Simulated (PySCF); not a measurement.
**One shape, several levels: C8H11N (N,N-dimethylaniline)**

We compute a comparison of 5 runs (BLYP/def2-SVP, PBE/def2-SVP, SVWN5/def2-SVP, TPSS/def2-SVP, revPBE/def2-SVP) of C8H11N (N,N-dimethylaniline). 

The results are computed with PySCF 2.14.0.

## 1. Starting point

The species is C8H11N (20 atoms), meant as a singlet with charge 0. As SMILES, `CN(C)c1ccccc1`. Geometry: relaxed at PBE0-D4/def2-TZVP. This is one conformer, not always the lowest.

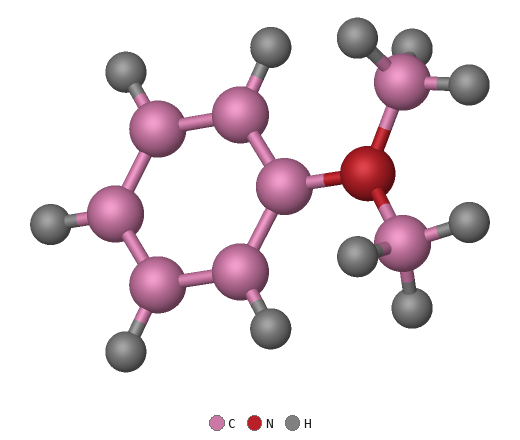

The structure, seen from a chosen angle (carbon pink, nitrogen red, hydrogen grey).

## 2. The energy at BLYP/def2-SVP (run 1)

The input, run.py:

```python
from pyscf import gto, dft

molecule = gto.M(
    atom='''
C    0.936040  -0.041650  -2.180830
N    0.912850  -0.505230  -0.819660
C    2.138040  -1.000000  -0.251930
C   -0.087710  -0.068710   0.020630
C   -1.203980   0.624750  -0.474320
C   -2.220010   1.030540   0.372570
C   -2.164540   0.776470   1.734280
C   -1.058480   0.107660   2.235420
C   -0.033040  -0.305720   1.403640
H    1.035980   1.050910  -2.259800
H    0.026680  -0.334930  -2.713080
H    1.778050  -0.498850  -2.698610
H    2.800540  -1.317500  -1.055910
H    1.954690  -1.870930   0.383710
H    2.665840  -0.246750   0.351410
H   -1.282680   0.851020  -1.528730
H   -3.068440   1.561240  -0.045690
H   -2.962350   1.099270   2.391650
H   -0.983410  -0.095360   3.298230
H    0.815910  -0.816250   1.837030
''',
    verbose=3,
    max_memory=1860,
    spin=0,
    basis='def2-svp',
)

calc0 = dft.RKS(molecule)
calc0.xc = 'blyp'
calc0.grids.level = 5
calc0.conv_tol = 1e-10
calc0.kernel()
if not calc0.converged:
    calc0 = calc0.newton().run(calc0.mo_coeff, calc0.mo_occ)

e_tot = calc0.e_tot
print('E(%s) = %.9f' % ('BLYP', e_tot))
```

Launch:

```console
$ OMP_NUM_THREADS=1 python run.py
```

Standard output:

```text
converged SCF energy = -365.760541665816
E(BLYP) = -365.760541666
```

Run time: 1.7 min. Hardware: 1 thread of Intel Xeon at 2.70GHz, shared host; peak memory 1.7 GiB.

## 3. A single-point energy at PBE/def2-SVP (run 2)

The input, start.xyz:

```xyz
20

C      0.936040    -0.041650    -2.180830
N      0.912850    -0.505230    -0.819660
C      2.138040    -1.000000    -0.251930
C     -0.087710    -0.068710     0.020630
C     -1.203980     0.624750    -0.474320
C     -2.220010     1.030540     0.372570
C     -2.164540     0.776470     1.734280
C     -1.058480     0.107660     2.235420
C     -0.033040    -0.305720     1.403640
H      1.035980     1.050910    -2.259800
H      0.026680    -0.334930    -2.713080
H      1.778050    -0.498850    -2.698610
H      2.800540    -1.317500    -1.055910
H      1.954690    -1.870930     0.383710
H      2.665840    -0.246750     0.351410
H     -1.282680     0.851020    -1.528730
H     -3.068440     1.561240    -0.045690
H     -2.962350     1.099270     2.391650
H     -0.983410    -0.095360     3.298230
H      0.815910    -0.816250     1.837030
```

The input, calc.py:

```python
from pyscf import gto, dft

mol = gto.M(
    atom='start.xyz',
    max_memory=1860,
    verbose=4,
    charge=0,
    basis='def2-svp',
)

myscf = dft.RKS(mol, xc='pbe')
myscf.grids.level = 5
myscf.conv_tol = 1e-10
myscf.kernel()
if not myscf.converged:
    myscf = myscf.newton().run(myscf.mo_coeff, myscf.mo_occ)

energy = myscf.e_tot
print(f'total energy: {energy:.8f} hartree')
```

Launch:

```console
$ OMP_NUM_THREADS=1 python calc.py
```

Standard output:

```text
PySCF version 2.14.0

[... 95 lines left out ...]
converged SCF energy = -365.468041879794
total energy: -365.46804188 hartree
```

It took 2 min on 1 thread of Intel Xeon at 2.70GHz, shared host; peak memory 1.7 GiB.

Runs 3 to 4 aren't shown in full; the table further down has their settings and results.

## 4. A single-point energy at revPBE/def2-SVP (run 5)

The input, mol.xyz:

```xyz
20
C8H11N
C      0.936040    -0.041650    -2.180830
N      0.912850    -0.505230    -0.819660
C      2.138040    -1.000000    -0.251930
C     -0.087710    -0.068710     0.020630
C     -1.203980     0.624750    -0.474320
C     -2.220010     1.030540     0.372570
C     -2.164540     0.776470     1.734280
C     -1.058480     0.107660     2.235420
C     -0.033040    -0.305720     1.403640
H      1.035980     1.050910    -2.259800
H      0.026680    -0.334930    -2.713080
H      1.778050    -0.498850    -2.698610
H      2.800540    -1.317500    -1.055910
H      1.954690    -1.870930     0.383710
H      2.665840    -0.246750     0.351410
H     -1.282680     0.851020    -1.528730
H     -3.068440     1.561240    -0.045690
H     -2.962350     1.099270     2.391650
H     -0.983410    -0.095360     3.298230
H      0.815910    -0.816250     1.837030
```

The input, run.py:

```python
# n,n-dimethylaniline
from pyscf import gto, dft

mol = gto.M(
    atom='mol.xyz',
    basis='def2-svp',
    spin=0,
    verbose=3,
    charge=0,
    max_memory=1860,
)

myscf = dft.RKS(mol)
myscf.xc = 'revpbe'
myscf.conv_tol = 1e-10
myscf.grids.level = 5
myscf.kernel()
if not myscf.converged:
    myscf = myscf.newton().run(myscf.mo_coeff, myscf.mo_occ)

energy = myscf.e_tot
print('E(%s) = %.9f' % ('REVPBE', energy))
```

Launch:

```console
$ OMP_NUM_THREADS=1 python run.py
```

Standard output:

```text
converged SCF energy = -365.843428073748
E(REVPBE) = -365.843428074
```

It took 96 s on 1 thread of Intel Xeon at 2.70GHz, shared host; peak memory 1.7 GiB.

## 5. The series

```tsv
run	level	energy (Eh)	dipole moment (D)	HOMO energy (eV)	LUMO energy (eV)	wall time
1	BLYP/def2-SVP	-365.760542	2.11	-4.23	-0.42	1.7 min
2	PBE/def2-SVP	-365.468042	2.17	-4.42	-0.63	2 min
3	SVWN5/def2-SVP	-362.630629	2.22	-4.56	-0.83	65 s
4	TPSS/def2-SVP	-366.023707	2.11	-4.42	-0.46	2.9 min
5	revPBE/def2-SVP	-365.843428	2.17	-4.37	-0.55	96 s
```

## 6. What came out

| quantity | value |
| --- | --- |
| run 5: total energy | -365.84343 Eh |
| run 5: dipole moment | 2.17 D |
| run 5: HOMO energy | -4.37 eV |
| run 5: LUMO energy | -0.55 eV |
| run 5: HOMO–LUMO gap | 3.82 eV |

What this shows: The dipole moment (its size) runs from 2.11 D (BLYP/def2-SVP) to 2.22 D (SVWN5/def2-SVP). The HOMO–LUMO gap runs from 3.72 eV (SVWN5/def2-SVP) to 3.96 eV (TPSS/def2-SVP). Totals of different functionals can't be ranked against each other. All runs together took 9.3 min, the longest 2.9 min.
